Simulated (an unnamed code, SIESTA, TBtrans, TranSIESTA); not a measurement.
# Green-function transport: 2 Zn atoms in a C chain (relaxed at zero bias, lead layers held), part 2 of 4

A study of how the conductance of 2 Zn atoms in a C chain (relaxed at zero bias, lead layers held) changes with the level of theory. The current runs along the third cell vector; the first and last atoms are layers of the leads.

SIESTA 5.4.2, the unnamed code, TranSIESTA 5.4.2 and TBtrans 5.4.2; PBE, numerical atomic orbitals (DZP), PseudoDojo norm-conserving files converted to PSML; other levels are named step by step (the session's first sound run).

So far. Step 2 (Relaxation with the leads held): The path lists 5 of the run's 6 geometries; the energy of the last one is missing from the table. From the first geometry to the last the energy changes by -0.515 eV. Step 3 (The same cell by plane waves): The time given ran out before the run ended, so this step gives no result.

## (4) The electrode

This step: PBE, numerical atomic orbitals (DZP), PseudoDojo norm-conserving files converted to PSML; periodic bulk run (SIESTA 5.4.2).

System of this step: principal layer of the lead. The cell holds 6 atoms: 6 C. Cell: a = 9.000 Å, b = 9.000 Å, c = 7.680 Å, α = 90.0°, β = 90.0°, γ = 90.0°. Vacuum lies along a and b. The structure's axis is c.

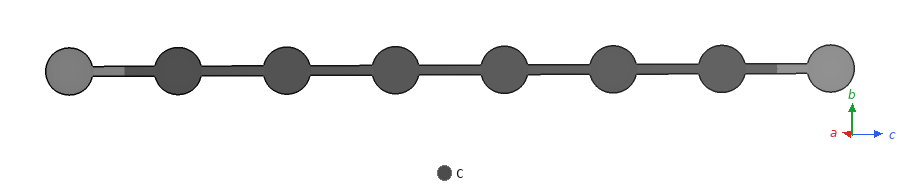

The cell of this step (carbon dark grey). Some periodic images of atoms are drawn too.

First the electrode alone: a periodic run of one principal layer, saved for the self-energies. Its Fermi level is the reference for all that follows.

Contents of ELEC.fdf:

```
SystemLabel ELEC
NumberOfAtoms 6
NumberOfSpecies 2
%block ChemicalSpeciesLabel
  1 6 C
  2 30 Zn
%endblock ChemicalSpeciesLabel
LatticeConstant 1.0 Ang
%block LatticeVectors
  9.000000 0.000000 0.000000
  0.000000 9.000000 0.000000
  0.000000 0.000000 7.680000
%endblock LatticeVectors
AtomicCoordinatesFormat Ang
%block AtomicCoordinatesAndAtomicSpecies
  4.500000 4.500000 0.640000 1
  4.500000 4.500000 1.920000 1
  4.500000 4.500000 3.200000 1
  4.500000 4.500000 4.480000 1
  4.500000 4.500000 5.760000 1
  4.500000 4.500000 7.040000 1
%endblock AtomicCoordinatesAndAtomicSpecies
XC.Functional GGA
XC.Authors PBE
PAO.BasisSize DZP
PAO.EnergyShift 0.01 Ry
PAO.SplitNorm 0.15
Mesh.Cutoff 300 Ry
ElectronicTemperature 300 K
Spin non-polarized
MaxSCFIterations 200
SCF.MustConverge true
SCF.DM.Tolerance 0.0001
SCF.H.Tolerance 0.001 eV
SCF.Mixer.Method Pulay
SCF.Mixer.Weight 0.1
SCF.Mixer.History 10
WriteMullikenPop 1
%block kgrid.MonkhorstPack
  1 0 0 0.0
  0 1 0 0.0
  0 0 40 0.0
%endblock kgrid.MonkhorstPack
Diag.ParallelOverK true
TS.HS.Save true
TS.DE.Save true
```

Started as:

```bash
OMP_NUM_THREADS=1 mpirun -n 2 siesta ELEC.fdf > dzp.lead.out
```

The program printed:

```text
[set-up: chosen lines alone; mixer, timer, moment and ruler lines and repeats of a warning are left out throughout]
                           *  WELCOME TO SIESTA  *
reinit: Reading from file ELEC.fdf
reinit: System Label: ELEC
Semicore shell(s) with  8 electrons included in the valence for Zn
%block PAO.Basis                 # Define Basis set
# WARNING: This information might be incomplete!
C                     2                    # Species label, number of l-shells
 n=2   0   2                         # n, l, Nzeta
   4.484      3.048
   1.000      1.000
 n=2   1   2 P   1                   # n, l, Nzeta, Polarization, NzetaPol
   5.436      3.692
   1.000      1.000
Zn                    5                    # Species label, number of l-shells
 n=3   0   1                         # n, l, Nzeta
   2.063
   1.000
 n=4   0   2                         # n, l, Nzeta
   5.524      3.917
   1.000      1.000
 n=3   1   1                         # n, l, Nzeta
   2.281
   1.000
 n=4   1   1                         # n, l, Nzeta
   5.524
   1.000
 n=3   2   2                         # n, l, Nzeta
   3.525      2.132
   1.000      1.000
%endblock PAO.Basis
siesta: System type = chain
initatomlists: Number of atoms, orbitals, and projectors:      6    78    48
redata: Spin configuration                          = none
redata: Mesh Cutoff                                 =   300.0000 Ry
redata: Max. number of SCF Iter                     =      200
Total number of electrons:    24.000000
siesta: k-grid: Number of k-points = 21
Attempting to read DM from file... Failed...
InitMesh: MESH = 96 x 96 x 90 = 829440
InitMesh: Mesh cutoff (required, used) =   300.000   314.456 Ry
[...]
iscf     Eharris(eV)        E_KS(eV)     FreeEng(eV)     dDmax    Ef(eV) dHmax(eV)
   scf:    1     -981.217902     -973.692899     -973.696584  1.930647 -6.345025  3.798886
   scf:    2     -973.998045     -973.847528     -973.851213  0.010754 -6.104926  3.228844
   scf:    3     -974.535045     -974.262863     -974.266543  0.067568 -4.781431  0.081732
   scf:    4     -974.115722     -974.200453     -974.204136  0.031345 -5.430350  1.277848
   scf:    5     -974.304802     -974.263290     -974.266970  0.028418 -4.857202  0.020161
   scf:    6     -974.263304     -974.263297     -974.266977  0.000131 -4.853364  0.012964
mix: Pulay -- inversion failed, > SVD [rank/size] 2 / 5
   scf:    7     -974.263307     -974.263303     -974.266984  0.000305 -4.847455  0.000165
   scf:    8     -974.263303     -974.263303     -974.266984  0.000005 -4.847509  0.000091
SCF Convergence by DM+H criterion
max |DM_out - DM_in|         :     0.0000045924
max |H_out - H_in|      (eV) :     0.0000905189
SCF cycle converged after 8 iterations
[...]
siesta: E_KS(eV) =             -974.2633
[...]
Max    0.000000    constrained
[...]
siesta: Final energy (eV):
siesta:  Band Struct. =    -314.897957
siesta:       Kinetic =     656.708315
siesta:       Hartree =    1279.630369
siesta:         Edftu =       0.000000
siesta:       Eso     =       0.000000
siesta:    Ext. field =       0.000000
siesta:         Exch. =    -314.772150
siesta:         Corr. =     -28.551503
siesta:     Bulk bias =       0.000000
siesta:   Exch.-corr. =    -343.323653
siesta:  Ion-electron =   -3157.307334
siesta:       Ion-ion =     590.029000
siesta:       Ekinion =       0.000000
siesta: D3 dispersion =       0.000000
siesta:         Total =    -974.263303
siesta:         Fermi =      -4.847509
[...]
WARNING: BASIS_ENTHALPY and BASIS_HARRIS_ENTHALPY files are deprecated. They will be removed in future releases.
[...]
Mulliken Atomic Populations:
Atom #   charge [q] valence [e]  Species
     1     0.000000    4.000000  C
     2    -0.000000    4.000000  C
     3    -0.000000    4.000000  C
     4     0.000000    4.000000  C
     5     0.000000    4.000000  C
     6    -0.000000    4.000000  C
--------------------
 Total     0.000000
[...]
Job completed
Job completed
```

This step gave:

| Property | Result |
| --- | --- |
| free energy | -974.2670 eV |
| Fermi energy | -4.848 eV |
| orbitals | 78 |
| largest coupling past the next principal layer | 0 eV |

SIESTA lists orbital radii in bohr. The longest on the lead's atoms, 5.44 bohr, is 2.88 Å, so two such orbitals overlap up to 5.75 Å; the nearest atoms of layers two apart are 8.96 Å apart. The projectors of the pseudopotentials let the Hamiltonian reach a little farther than the overlap.

A principal layer may touch only the next one. The stored Hamiltonian has no element past the next layer.

## (5) The junction at zero bias, case PBE, DZP

This step: PBE, numerical atomic orbitals (DZP), PseudoDojo norm-conserving files converted to PSML; open system by non-equilibrium Green functions (TranSIESTA 5.4.2).

System of this step: 2 Zn atoms in a C chain as built, then relaxed. The cell holds 18 atoms: 16 C and 2 Zn. Its edges and angles: a = 9.000 Å, b = 9.000 Å, c = 25.518 Å, α = 90.0°, β = 90.0°, γ = 90.0°. Regions: left electrode layer, 6 atoms (6 C); scattering region, 6 atoms (4 C and 2 Zn); right electrode layer, 6 atoms (6 C). Vacuum lies along a and b. The structure's axis is c.

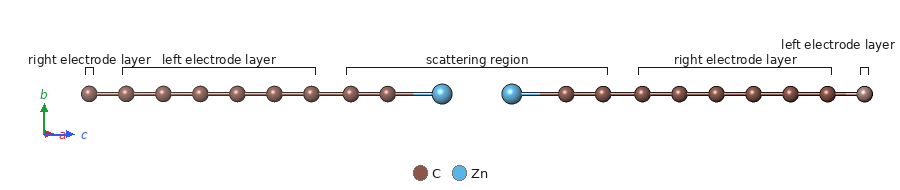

The cell of this step (carbon brown, zinc blue). Some periodic images of atoms are drawn too.

Now the junction itself. A periodic cycle gives a start, then the density is found from Green functions with open boundaries, summed on a complex contour that starts below the deepest valence shell.

Contents of DEV.fdf:

```
SystemLabel DEV
NumberOfAtoms 18
NumberOfSpecies 2
%block ChemicalSpeciesLabel
  1 6 C
  2 30 Zn
%endblock ChemicalSpeciesLabel
LatticeConstant 1.0 Ang
%block LatticeVectors
  9.000000 0.000000 0.000000
  0.000000 9.000000 0.000000
  0.000000 0.000000 25.518000
%endblock LatticeVectors
AtomicCoordinatesFormat Ang
%block AtomicCoordinatesAndAtomicSpecies
  4.500000 4.500000 0.640000 1
  4.500000 4.500000 1.920000 1
  4.500000 4.500000 3.200000 1
  4.500000 4.500000 4.480000 1
  4.500000 4.500000 5.760000 1
  4.500000 4.500000 7.040000 1
  4.500000 4.500000 8.400414 1
  4.500000 4.500000 9.674943 1
  4.500000 4.500000 11.554823 2
  4.500000 4.500000 13.963174 2
  4.500000 4.500000 15.843079 1
  4.500000 4.500000 17.117563 1
  4.500000 4.500000 18.478000 1
  4.500000 4.500000 19.758000 1
  4.500000 4.500000 21.038000 1
  4.500000 4.500000 22.318000 1
  4.500000 4.500000 23.598000 1
  4.500000 4.500000 24.878000 1
%endblock AtomicCoordinatesAndAtomicSpecies
XC.Functional GGA
XC.Authors PBE
PAO.BasisSize DZP
PAO.EnergyShift 0.01 Ry
PAO.SplitNorm 0.15
Mesh.Cutoff 300 Ry
ElectronicTemperature 300 K
Spin non-polarized
MaxSCFIterations 200
SCF.MustConverge true
SCF.DM.Tolerance 0.002
SCF.H.Tolerance 0.03 eV
TS.SCF.DM.Tolerance 0.0001
TS.SCF.H.Tolerance 2.205e-04 Ry
SCF.Mixer.Method Pulay
SCF.Mixer.Weight 0.1
SCF.Mixer.History 10
WriteMullikenPop 1
%block kgrid.MonkhorstPack
  1 0 0 0.0
  0 1 0 0.0
  0 0 6 0.0
%endblock kgrid.MonkhorstPack
%block TS.Elecs
  Left
  Right
%endblock TS.Elecs
%block TS.Elec.Left
  HS ELEC.TSHS
  DM-init bulk
  chemical-potential Left
  semi-inf-direction -A3
  electrode-position 1
  bulk true
  Eta 0.0001 eV
  Out-of-core true
  tbt.Out-of-core false
%endblock TS.Elec.Left
%block TS.Elec.Right
  HS ELEC.TSHS
  DM-init bulk
  chemical-potential Right
  semi-inf-direction +A3
  electrode-position end -1
  bulk true
  Eta 0.0001 eV
  Out-of-core true
  tbt.Out-of-core false
%endblock TS.Elec.Right
%block TS.ChemPots
  Left
  Right
%endblock TS.ChemPots
%block TS.ChemPot.Left
  mu V/2
  contour.eq
    begin
      C-Left
      T-Left
    end
%endblock TS.ChemPot.Left
%block TS.Contour.C-Left
  part circle
  from -150.0 eV + V/2 to -10 kT + V/2
  points 40
  method g-legendre
%endblock TS.Contour.C-Left
%block TS.Contour.T-Left
  part tail
  from prev to inf
  points 10
  method g-fermi
%endblock TS.Contour.T-Left
%block TS.ChemPot.Right
  mu -V/2
  contour.eq
    begin
      C-Right
      T-Right
    end
%endblock TS.ChemPot.Right
%block TS.Contour.C-Right
  part circle
  from -150.0 eV - V/2 to -10 kT - V/2
  points 40
  method g-legendre
%endblock TS.Contour.C-Right
%block TS.Contour.T-Right
  part tail
  from prev to inf
  points 10
  method g-fermi
%endblock TS.Contour.T-Right
TS.Elecs.Neglect.Principal true
TS.Contours.Eq.Pole 2.5 eV
%block TS.Contours.nEq
  neq
%endblock TS.Contours.nEq
%block TS.Contour.nEq.neq
  part line
  from -|V|/2 - 5 kT to |V|/2 + 5 kT
  delta 0.02 eV
  method mid-rule
%endblock TS.Contour.nEq.neq
SaveElectrostaticPotential true
DM.UseSaveDM true
SolutionMethod transiesta
TS.Voltage 0 eV
TS.SCF.dQ.Converge false
TS.Contours.nEq.Eta 0.005 eV
```

Started as:

```bash
OMP_NUM_THREADS=1 mpirun -n 2 siesta DEV.fdf > dzp.scf0.out
```

The program printed:

```text
[set-up: chosen lines alone; mixer, timer, moment and ruler lines and repeats of a warning are left out throughout]
                           *  WELCOME TO SIESTA  *
reinit: Reading from file DEV.fdf
reinit: System Label: DEV
Semicore shell(s) with  8 electrons included in the valence for Zn
# WARNING: This information might be incomplete!
siesta: System type = chain
initatomlists: Number of atoms, orbitals, and projectors:     18   246   164
redata: Spin configuration                          = none
redata: Mesh Cutoff                                 =   300.0000 Ry
redata: Max. number of SCF Iter                     =      200
Total number of electrons:   104.000000
siesta: k-grid: Number of k-points = 4
ts: Voltage                                         =    0.0000 Volts
ts: Electronic temperature                          =  300.000000 K
ts: Solution method                                 =    BTD
ts:           >> Electrodes <<
ts: >> Left
ts:   Semi-infinite direction for electrode         = negative wrt. E3
ts:   Chemical shift                                =    0.000000 eV
ts:   Electronic temperature                        =  300.000000 K
ts:   Bulk H, S in electrode region                 =    T
ts: >> Right
ts:   Semi-infinite direction for electrode         = positive wrt. E3
ts:   Chemical shift                                =    0.000000 eV
ts:   Electronic temperature                        =  300.000000 K
ts:   Bulk H, S in electrode region                 =    T
ts:            >> Residual contour <<
ts:    Number of poles                              =   16
ts:          >> Equilibrium contour <<
 Left principal cell is perfect!
 Right principal cell is perfect!
Attempting to read DM, EDM from TSDE file... Failed...
Attempting to read DM from file... Failed...
transiesta: Initialization run using siesta
InitMesh: MESH = 96 x 96 x 270 = 2488320
InitMesh: Mesh cutoff (required, used) =   300.000   309.411 Ry
[...]
iscf     Eharris(eV)        E_KS(eV)     FreeEng(eV)     dDmax    Ef(eV) dHmax(eV)
   scf:    1    -8708.226756   -12216.087687   -12216.119610  2.190767 -1.242997279.771014
   scf:    2   -11108.752064   -13389.660217   -13389.666572  6.136777 -8.734626133.672814
   scf:    3   -14102.673835   -13954.846574   -13954.846576  4.615327 -6.007460 21.201373
   scf:    4   -13968.226349   -13962.446351   -13962.446351  0.066370 -5.733952 13.959688
   scf:    5   -13967.293741   -13965.406105   -13965.406105  0.079126 -5.450729  8.066016
   scf:    6   -13966.872361   -13966.284212   -13966.284212  0.115205 -4.983826  2.432892
   scf:    7   -13966.370560   -13966.378878   -13966.378878  0.068115 -4.711693  1.113337
   scf:    8   -13966.407291   -13966.395013   -13966.395013  0.011642 -4.726591  0.724279
   scf:    9   -13966.408590   -13966.403947   -13966.403947  0.015279 -4.736879  0.190338
   scf:   10   -13966.404400   -13966.404445   -13966.404445  0.008086 -4.747677  0.119201
   scf:   11   -13966.404080   -13966.404527   -13966.404527  0.005803 -4.751597  0.129314
   scf:   12   -13966.405059   -13966.404925   -13966.404925  0.004773 -4.752525  0.050527
   scf:   13   -13966.405002   -13966.404977   -13966.404977  0.000751 -4.753527  0.027131
SCF Convergence by DM+H criterion
max |DM_out - DM_in|         :     0.0007511306
max |H_out - H_in|      (eV) :     0.0271306798
SCF cycle converged after 13 iterations
[...]
*  WELCOME TO TRANSIESTA  *
[...]
transiesta: Initializing bulk DM in electrodes.
[...]
transiesta: Charge distribution, target =    104.00000
Total charge                  [Q]  :    103.68149
Device                        [D]  :     54.36879
Left                          [E1] :    22.36502
Left                 / device [C1] :     1.47385
Right                         [E2] :    22.36502
Right                / device [C2] :     1.47382
Other                         [O]  :      1.63498
Excess charge                [dQ]  : -3.18511E-01
ts-q:         D        E1        C1        E2        C2         dQ
ts-q:    54.217    22.365    -0.559    22.365    -0.548 -0.452E+01
[...]
iscf     Eharris(eV)        E_KS(eV)     FreeEng(eV)     dDmax    Ef(eV) dHmax(eV)
ts-scf:    1   -14892.042140   -15074.624367   -15074.624367  4.692813 -4.753527 28.472568
ts-q:    58.180    22.365     1.520    22.365     1.519  0.358E+01
ts-scf:    2   -15166.427372   -15207.983540   -15207.983540  3.737330 -4.753527 23.892725
ts-q:    56.544    22.365     1.499    22.365     1.500  0.191E+01
ts-scf:    3   -15213.966905   -15211.634463   -15211.634463  1.466669 -4.753527 14.334936
ts-q:    55.896    22.365     1.547    22.365     1.547  0.136E+01
ts-scf:    4   -15207.128877   -15209.368498   -15209.368498  0.830944 -4.753527 10.359374
ts-q:    54.225    22.365     1.471    22.365     1.472 -0.466E+00
ts-scf:    5   -15150.769108   -15184.930191   -15184.930191  1.645755 -4.753527  2.838731
[... further lines left out ...]
ts-q:    54.434    22.365     1.585    22.365     1.583 -0.327E-01
ts-scf:   27   -15190.099874   -15193.746216   -15193.746216  0.145512 -4.753527  0.506900
ts-q:    54.282    22.365     1.545    22.365     1.548 -0.260E+00
ts-scf:   28   -15185.846425   -15189.937036   -15189.937036  0.094230 -4.753527  1.120167
ts-q:    54.423    22.365     1.582    22.365     1.581 -0.493E-01
ts-scf:   29   -15197.042955   -15193.499961   -15193.499961  0.086490 -4.753527  0.387745
ts-q:    54.364    22.365     1.569    22.365     1.569 -0.133E+00
ts-scf:   30   -15190.771476   -15192.166452   -15192.166452  0.031846 -4.753527  0.207318
ts-q:    54.439    22.365     1.585    22.365     1.583 -0.282E-01
ts-scf:   31   -15195.609298   -15193.880333   -15193.880333  0.047586 -4.753527  0.544655
ts-q:    54.389    22.365     1.575    22.365     1.574 -0.967E-01
ts-scf:   32   -15191.628152   -15192.776749   -15192.776749  0.030724 -4.753527  0.057890
ts-q:    54.382    22.365     1.573    22.365     1.573 -0.108E+00
ts-scf:   33   -15192.414977   -15192.598769   -15192.598769  0.004141 -4.753527  0.020641
ts-q:    54.383    22.365     1.573    22.365     1.573 -0.106E+00
ts-scf:   34   -15192.640426   -15192.619276   -15192.619276  0.000597 -4.753527  0.011954
ts-q:    54.384    22.365     1.573    22.365     1.573 -0.104E+00
ts-scf:   35   -15192.691894   -15192.655058   -15192.655058  0.001019 -4.753527  0.003190
ts-q:    54.383    22.365     1.573    22.365     1.573 -0.105E+00
ts-scf:   36   -15192.619278   -15192.637437   -15192.637437  0.000409 -4.753527  0.004384
ts-q:    54.384    22.365     1.573    22.365     1.573 -0.105E+00
ts-scf:   37   -15192.662711   -15192.649886   -15192.649886  0.000351 -4.753527  0.000983
ts-q:    54.384    22.365     1.573    22.365     1.573 -0.105E+00
ts-scf:   38   -15192.642090   -15192.646050   -15192.646050  0.000098 -4.753527  0.000841
SCF Convergence by DM+H criterion
max |DM_out - DM_in|         :     0.0000981096
max |H_out - H_in|      (eV) :     0.0008412493
     Q(TS) - Q(dev)          :    -0.1048437093
SCF cycle converged after 38 iterations
[...]
siesta: E_KS(eV) =           -13964.9615
[...]
Max    0.844656    constrained
[...]
Max    0.825078    constrained
[...]
transiesta: Charge distribution, target =    104.00000
Total charge                  [Q]  :    103.89516
Device                        [D]  :     54.38375
Left                          [E1] :    22.36502
Left                 / device [C1] :     1.57320
Right                         [E2] :    22.36502
Right                / device [C2] :     1.57318
Other                         [O]  :      1.63498
Excess charge                [dQ]  : -1.04844E-01
[...]
siesta: Final energy (eV):
siesta:  Band Struct. =   -2640.337227
siesta:       Kinetic =    6778.293126
siesta:       Hartree =   13301.196552
siesta:         Edftu =       0.000000
siesta:       Eso     =       0.000000
siesta:    Ext. field =       0.000000
siesta:         Exch. =   -1995.634963
siesta:         Corr. =    -138.076922
siesta:     Bulk bias =       0.000000
siesta:   Exch.-corr. =   -2133.711885
siesta:  Ion-electron =  -33652.979544
siesta:       Ion-ion =    1742.240289
siesta:       Ekinion =       0.000000
siesta: D3 dispersion =       0.000000
siesta:         Total =  -13964.961461
ts:         E-dN  =       0.000000
ts:     Band Stru =   -2042.801534
ts:       Kinetic =    5487.932352
ts:      Ion-elec =  -33590.303360
ts:         Total =  -15192.646050
siesta:         Fermi =      -4.753527
siesta: Atomic forces (eV/Ang):
siesta:      1    0.000000   -0.000000    0.005663
siesta:      2    0.000000    0.000000    0.028654
siesta:      3    0.000000   -0.000000    0.002944
siesta:      4   -0.000000   -0.000000   -0.056786
siesta:      5   -0.000000    0.000000    0.753516
siesta:      6   -0.000000   -0.000000    0.844237
siesta:      7    0.000000    0.000000    0.825078
siesta:      8    0.000000   -0.000000    0.083464
siesta:      9    0.000000    0.000000    0.010503
siesta:     10   -0.000000   -0.000000   -0.010187
siesta:     11   -0.000000   -0.000000   -0.087175
siesta:     12    0.000000    0.000000   -0.821189
siesta:     13    0.000000   -0.000000   -0.844656
siesta:     14    0.000000   -0.000000   -0.753614
siesta:     15    0.000000   -0.000000    0.056808
siesta:     16   -0.000000   -0.000000   -0.002941
siesta:     17   -0.000000   -0.000000   -0.028657
siesta:     18   -0.000000    0.000000   -0.005668
siesta: ----------------------------------------
siesta:    Tot    0.000000   -0.000000   -0.000007
[...]
WARNING: BASIS_ENTHALPY and BASIS_HARRIS_ENTHALPY files are deprecated. They will be removed in future releases.
[...]
Mulliken Atomic Populations:
Atom #   charge [q] valence [e]  Species
     1     0.000000    4.000000  C
     2    -0.000000    4.000000  C
     3     0.000007    3.999993  C
     4    -0.000631    4.000631  C
     5    -0.023024    4.023024  C
     6     0.054536    3.945464  C
     7    -0.047479    4.047479  C
     8    -0.466434    4.466434  C
     9     0.535441   19.464559  Zn
    10     0.535434   19.464566  Zn
    11    -0.466429    4.466429  C
    12    -0.047474    4.047474  C
    13     0.054554    3.945446  C
    14    -0.023032    4.023032  C
    15    -0.000631    4.000631  C
    16     0.000007    3.999993  C
    17     0.000000    4.000000  C
    18    -0.000000    4.000000  C
--------------------
 Total     0.104844
[...]
dhscf: Vacuum level (max, mean) =   -0.107368   -0.504183 eV
[...]
Job completed
Job completed
```

Numbers from this step:

```
orbitals                         : 246
excess charge of the open region : -0.105 e
```

The open region is not held to a fixed charge; it ends 0.10 electron under neutrality, which is much: levels can be shifted.

(Continued in part 3 of 4.)

[Logs are printed without paths, hosts, clocks, repeated set-up lines and the standing remarks that a program may print on its own settings, such as how far it seeks lower states.]

[Hosts, paths, dates, database ids (printed as entryN), source tags and the programs' standing remarks are cut or masked in the printed files.]

[The hand estimate by Mott's formula is printed only where it lies within 25 % of the full integral.]
